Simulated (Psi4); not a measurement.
**Run report: SiH$_{4}$, geometry relaxation (part 1 of 3)**

- system: SiH$_{4}$
- method: B3LYP/aug-cc-pVDZ, RKS, dispersion D4 (Psi4 1.11)

The geometry comes from this level: UFF from SMILES.

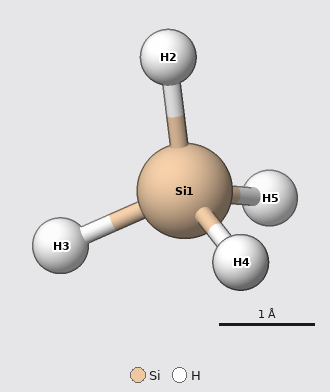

Figure 1. The input geometry (ball-and-stick view, seen at a tilt; atoms are numbered from 1 in the order of the input). Bond lengths as drawn: H–Si 1.47 Å.

Summary

```csv
quantity,value
outcome,converged
total energy,−291.902012 hartree
dispersion energy,−0.002524 hartree
basis functions,63
HOMO,−9.63 eV
LUMO,−0.25 eV
dipole moment,0.00 D
hardware,"1 thread of INTEL XEON PLATINUM @ 2.30GHz (Emerald Rapids), 24 GiB of memory available, shared host"
wall time,8.4 s
peak memory,0.56 GiB
```

The input (calc.py)
```python
import psi4
from rdkit import Chem
from rdkit.Chem import AllChem

psi4.set_memory('1600 MB')
psi4.set_num_threads(1)
psi4.core.set_output_file('psi4.out', False)

rd = Chem.AddHs(Chem.MolFromSmiles('[H][Si]([H])([H])[H]'))
AllChem.EmbedMolecule(rd, randomSeed=952)
AllChem.UFFOptimizeMolecule(rd, maxIters=2000)
atoms = '\n'.join(Chem.MolToXYZBlock(rd).splitlines()[2:])
mol = psi4.geometry('0 1\n' + atoms + '')

psi4.set_options(dict(geom_maxiter=60))

E, wfn = psi4.optimize('b3lyp-d4/aug-cc-pVDZ', return_wfn=True)
print(f'total energy {E:.8f} hartree = {E * 27.211386:.5f} eV')
print(mol.to_string(dtype='xyz', units='Angstrom'))
```

Launch command:
```bash
python calc.py
```

The program's output
```
gradient() will perform analytic gradient computation.

   => Loading Basis Set <=

    Name: AUG-CC-PVDZ
    Role: ORBITAL
    Keyword: BASIS

   => B3LYP-D4(BJ,EEQ)ATM: Empirical Dispersion <=

        a1 =       0.408680
        a2 =       4.538071
       alp =      16.000000
        s6 =       1.000000
        s8 =       2.029294
        s9 =       1.000000
        ga =       3.000000
        gc =       2.000000
        wf =       6.000000

         ---------------------------------------------------------
                                   SCF
                              RKS Reference
                        1 Threads,   1525 MiB Core
         ---------------------------------------------------------

  ==> Geometry <==

    Molecular point group: c1
    Full point group: C1

    Geometry (in Angstrom), charge = 0, multiplicity = 1:

       Center              X                  Y                   Z               Mass
    ------------   -----------------  -----------------  -----------------  -----------------
         SI          -0.000001070539     0.000000000000     0.000000314864    27.976926534650
         H           -0.360400070539    -0.940532000000    -1.071432685136     1.007825032230
         H           -0.649791070539     1.295981000000    -0.246296685136     1.007825032230
         H            1.459270929461     0.180021000000     0.023855314864     1.007825032230
         H           -0.449050070539    -0.535470000000     1.293865314864     1.007825032230

  Running in c1 symmetry.

  Rotational constants: A =      2.90067  B =      2.90065  C =      2.90063 [cm^-1]
  Rotational constants: A =  86959.82782  B =  86959.43736  C =  86958.65008 [MHz]
  Nuclear repulsion =   21.474069654203035

  Charge       = 0
  Multiplicity = 1
  Electrons    = 18
  Nalpha       = 9
  Nbeta        = 9

  ==> Algorithm <==

  SCF Algorithm Type is DF.
  DIIS enabled.
  MOM disabled.
  Fractional occupation disabled.
  Guess Type is SAD.
  Energy threshold   = 1.00e-08
  Density threshold  = 1.00e-08
  Integral threshold = 1.00e-12

  ==> Primary Basis <==

  Basis Set: AUG-CC-PVDZ
    Blend: AUG-CC-PVDZ
    Number of shells: 31
    Number of basis functions: 63
    Number of Cartesian functions: 65
    Spherical Harmonics?: true
    Max angular momentum: 2

  ==> DFT Potential <==

   => LibXC <=

    Version 7.1.2

   => Composite Functional: B3LYP-D4BJEEQATM <=

    B3LYP-d4bjeeqatm Hyb-GGA Exchange-Correlation Functional

    Deriv               =              1
    GGA                 =           TRUE
    Meta                =          FALSE

    Exchange Hybrid     =           TRUE
    MP2 Hybrid          =          FALSE

   => Exchange Functionals <=

    0.0800   Slater exchange
    0.7200         Becke 88

   => Exact (HF) Exchange <=

    0.2000               HF

   => Correlation Functionals <=

    0.1900   Vosko, Wilk & Nusair (VWN5_RPA)
    0.8100   Lee, Yang & Parr

   => LibXC Density Thresholds  <==

    XC_HYB_GGA_XC_B3LYP:  1.00E-15

   => Molecular Quadrature <=

    Radial Scheme          =       TREUTLER
    Pruning Scheme         =           NONE
    Nuclear Scheme         =       TREUTLER

    Blocking Scheme        =         OCTREE
    BS radius alpha        =              1
    Pruning alpha          =              1
    Radial Points          =             75
    Spherical Points       =            302
    Total Points           =         110487
    Total Blocks           =            881
    Max Points             =            256
    Max Functions          =             63
    Weights Tolerance      =       1.00E-15

   => Loading Basis Set <=

    Name: (AUG-CC-PVDZ AUX)
    Role: JKFIT
    Keyword: DF_BASIS_SCF

  ==> Integral Setup <==

  DFHelper Memory: AOs need 0.009 GiB; user supplied 0.915 GiB.
  SCF_SUBTYPE=INCORE selected. In-core MEM_DF algorithm will be used.
  Using in-core AOs.

  ==> MemDFJK: Density-Fitted J/K Matrices <==

    J tasked:                   Yes
    K tasked:                   Yes
    wK tasked:                   No
    Memory [MiB]:               936
    Algorithm:                 Core
    Schwarz Cutoff:           1E-12
    Mask sparsity (%):       0.0000
    Fitting Condition:        1E-10

   => Auxiliary Basis Set <=

  Basis Set: (AUG-CC-PVDZ AUX)
    Blend: AUG-CC-PVDZ-JKFIT
    Number of shells: 88
    Number of basis functions: 256
    Number of Cartesian functions: 290
    Spherical Harmonics?: true
    Max angular momentum: 3

  Cached 100.0% of DFT collocation blocks in 0.203 [GiB].

  Minimum eigenvalue in the overlap matrix is 3.0770540310E-04.
  Reciprocal condition number of the overlap matrix is 3.9609635141E-05.
    Using symmetric orthogonalization.

  ==> Pre-Iterations <==

  SCF Guess: Superposition of Atomic Densities via on-the-fly atomic UHF (no occupation information).

   -------------------------
    Irrep   Nso     Nmo
   -------------------------
     A         63      63
   -------------------------
    Total      63      63
   -------------------------

  ==> Iterations <==

                           Total Energy        Delta E     RMS |[F,P]|

   @DF-RKS iter SAD:  -291.51098640473799   -2.91511e+02   0.00000e+00
   @DF-RKS iter   1:  -291.85781062388901   -3.46824e-01   3.56927e-03 DIIS/ADIIS
   @DF-RKS iter   2:  -291.88625276797507   -2.84421e-02   2.22744e-03 DIIS/ADIIS
   @DF-RKS iter   3:  -291.90127086397217   -1.50181e-02   1.30741e-04 DIIS/ADIIS
   @DF-RKS iter   4:  -291.90131982377108   -4.89598e-05   8.01509e-06 DIIS
   @DF-RKS iter   5:  -291.90131999184064   -1.68070e-07   7.72650e-07 DIIS
   @DF-RKS iter   6:  -291.90131999373324   -1.89260e-09   4.03882e-08 DIIS
   @DF-RKS iter   7:  -291.90131999374017   -6.93490e-12   1.42177e-09 DIIS
  Energy and wave function converged.

  ==> Post-Iterations <==

   Electrons on quadrature grid:
      Ntotal   =   18.0000031834 ; deviation = 3.183e-06

    Orbital Energies [Eh]
    ---------------------

    Doubly Occupied:

       1A    -66.138546     2A     -5.286621     3A     -3.644827
       4A     -3.644827     5A     -3.644827     6A     -0.553754
       7A     -0.355726     8A     -0.355726     9A     -0.355724

    Virtual:

      10A     -0.007864    11A      0.015620    12A      0.015621
      13A      0.015622    14A      0.038824    15A      0.038824
      16A      0.038825    17A      0.097660    18A      0.099155
      19A      0.099156    20A      0.099157    21A      0.100363
      22A      0.100365    23A      0.171079    24A      0.260781
      25A      0.260781    26A      0.260782    27A      0.280542
      28A      0.280544    29A      0.280547    30A      0.321548
      31A      0.321550    32A      0.321552    33A      0.381865
      34A      0.381867    35A      0.470577    36A      0.470582
      37A      0.470586    38A      0.490324    39A      0.491646
      40A      0.491648    41A      0.491649    42A      0.581865
      43A      0.677590    44A      0.677592    45A      0.793019
      46A      0.793020    47A      0.793021    48A      0.893841
      49A      1.120292    50A      1.120296    51A      1.120297
      52A      1.530793    53A      1.530794    54A      1.530795
      55A      1.738374    56A      1.738380    57A      1.738383
      58A      1.878103    59A      1.878107    60A      1.881054
      61A      2.021447    62A      2.021450    63A      2.021454

    Final Occupation by Irrep:
              A
    DOCC [     9 ]
    NA   [     9 ]
    NB   [     9 ]

  @DF-RKS Final Energy:  -291.90131999374017

   => Energetics <=

    Nuclear Repulsion Energy =             21.4740696542030349
    One-Electron Energy =                -445.9129858984841803
    Two-Electron Energy =                 150.5929594704640806
    DFT Exchange-Correlation Energy =     -18.0528397008299351
    Empirical Dispersion Energy =          -0.0025235190932319
    VV10 Nonlocal Energy =                  0.0000000000000000
    Total Energy =                       -291.9013199937402874

Computation Completed

Properties will be evaluated at   0.000000,   0.000000,   0.000000 [a0]

Properties computed using the SCF density matrix

 Multipole Moments:

 ------------------------------------------------------------------------------------
     Multipole            Electronic (a.u.)      Nuclear  (a.u.)        Total (a.u.)
 ------------------------------------------------------------------------------------

 L = 1.  Multiply by 2.5417464519 to convert [e a0] to [Debye]
 Dipole X            :         -0.0000380            0.0000278           -0.0000102
 Dipole Y            :         -0.0000024            0.0000000           -0.0000024
 Dipole Z            :          0.0000117           -0.0000082            0.0000035
 Magnitude           :                                                    0.0000111

 ------------------------------------------------------------------------------------

	total time  =          3 seconds =       0.05 minutes

         ------------------------------------------------------------
                                   SCF GRAD
         ------------------------------------------------------------

  ==> Geometry <==

    Molecular point group: c1
    Full point group: C1

    Geometry (in Angstrom), charge = 0, multiplicity = 1:

       Center              X                  Y                   Z               Mass
    ------------   -----------------  -----------------  -----------------  -----------------
         SI          -0.000001070539     0.000000000000     0.000000314864    27.976926534650
         H           -0.360400070539    -0.940532000000    -1.071432685136     1.007825032230
         H           -0.649791070539     1.295981000000    -0.246296685136     1.007825032230
         H            1.459270929461     0.180021000000     0.023855314864     1.007825032230
         H           -0.449050070539    -0.535470000000     1.293865314864     1.007825032230

  Nuclear repulsion =   21.474069654203035

  ==> Basis Set <==

  Basis Set: AUG-CC-PVDZ
    Blend: AUG-CC-PVDZ
    Number of shells: 31
    Number of basis functions: 63
    Number of Cartesian functions: 65
    Spherical Harmonics?: true
    Max angular momentum: 2

  ==> DFJKGrad: Density-Fitted SCF Gradients <==

    Gradient:                    1
    J tasked:                  Yes
    K tasked:                  Yes
    wK tasked:                  No
    Integrals threads:           1
    Memory [MiB]:             1144
    Schwarz Cutoff:          1E-12
    Fitting Condition:       1E-10

   => Auxiliary Basis Set <=

  Basis Set: (AUG-CC-PVDZ AUX)
    Blend: AUG-CC-PVDZ-JKFIT
    Number of shells: 88
    Number of basis functions: 256
    Number of Cartesian functions: 290
    Spherical Harmonics?: true
    Max angular momentum: 3

   => Molecular Quadrature <=

    Radial Scheme          =       TREUTLER
    Pruning Scheme         =           NONE
    Nuclear Scheme         =       TREUTLER

    Blocking Scheme        =         OCTREE
    BS radius alpha        =              1
    Pruning alpha          =              1
    Radial Points          =             75
    Spherical Points       =            302
    Total Points           =         110487
    Total Blocks           =            881
    Max Points             =            256
    Max Functions          =             63
    Weights Tolerance      =       1.00E-15

  -Total Gradient:
     Atom            X                  Y                   Z
    ------   -----------------  -----------------  -----------------
       1       -0.000000384940    -0.000000244054     0.000000004263
       2        0.002031822775     0.005300146851     0.006037107364
       3        0.003661754989    -0.007302405194     0.001388564950
       4       -0.008223385228    -0.001015168396    -0.000135189209
       5        0.002531173295     0.003017315434    -0.007289732653

	total time  =          1 seconds =       0.02 minutes

    			-----------------------------------------

    			 OPTKING 3.0: for geometry optimizations

    			        with contributions from

    			-----------------------------------------

	                            ===> Fragment 1 <==

	 Z (Atomic Numbers)          Masses                          Geom
	      14.000000            27.976927         -0.00000202  0.00000000  0.00000060
	       1.000000             1.007825         -0.68105743 -1.77734789 -2.02471434
	       1.000000             1.007825         -1.22792716  2.44904915 -0.46543328
	       1.000000             1.007825          2.75762240  0.34019039  0.04508001
	       1.000000             1.007825         -0.84858165 -1.01189165  2.44505109

	 - Coordinate -           - BOHR/RAD -       - ANG/DEG -
	 R(1,2)           =         2.778898           1.470529
	 R(1,3)           =         2.778897           1.470529
	 R(1,4)           =         2.778894           1.470528
	 R(1,5)           =         2.778900           1.470530
	 B(2,1,3)         =         1.910642         109.471739
	 B(2,1,4)         =         1.910622         109.470567
	 B(2,1,5)         =         1.910637         109.471411
	 B(3,1,4)         =         1.910621         109.470492
	 B(3,1,5)         =         1.910647         109.471984
	 B(4,1,5)         =         1.910632         109.471131
	 O(2,1,3,4)       =         0.955325          54.736111
	 O(2,1,3,5)       =        -0.955298         -54.734519
	 O(2,1,4,5)       =         0.955325          54.736119
	 O(3,1,2,4)       =        -0.955326         -54.736148
	 O(3,1,2,5)       =         0.955293          54.734233
	 O(3,1,4,5)       =        -0.955317         -54.735620
	 O(4,1,2,3)       =         0.955336          54.736734
	 O(4,1,2,5)       =        -0.955328         -54.736259
	 O(4,1,3,5)       =         0.955324          54.736047
	 O(5,1,2,3)       =        -0.955295         -54.734397
	 O(5,1,2,4)       =         0.955321          54.735836
	 O(5,1,3,4)       =        -0.955311         -54.735301
```
